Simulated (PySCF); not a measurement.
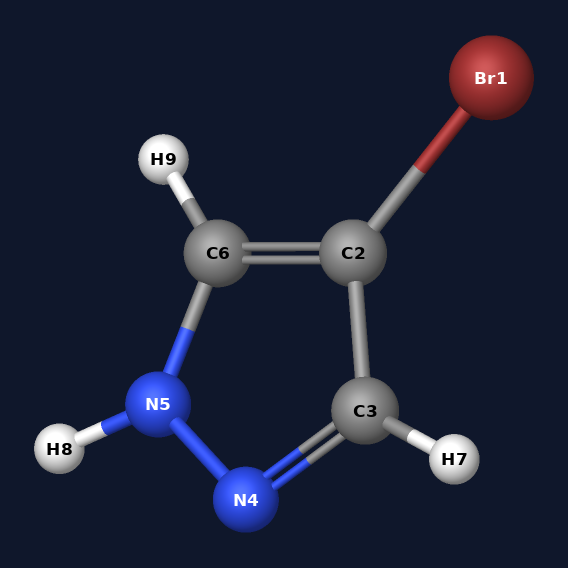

The computed structure is the end point of a GFN2-xTB optimisation. No frequency run is at hand to confirm it as a minimum. Method: B3LYP/pcJ-1 (pcSseg-1 on Br) indirect spin-spin coupling, non-relativistic, gas phase (PySCF 2.14.0). Isotopes: 13C, 1H, 15N.

Give the spin–spin coupling constants of these pairs, with the number of bonds between them: N4/N5, C3/C6, N5/H9, C2/H8.

| pair | bonds apart | J (Hz) |
| --- | --- | --- |
| N4, N5 | 1 | −12.7 |
| C3, C6 | 2 | 7.9 |
| N5, H9 | 2 | −5.1 |
| C2, H8 | 3 | 6.8 |

The geometry is semi-empirical. Around Br such bond lengths and angles can be off by a tenth of an ångström or more and by several degrees, and values that hang on the shape move with them.

The PySCF run behind this (9 atoms in its input) took 50 s of wall time on one thread (processor not recorded).
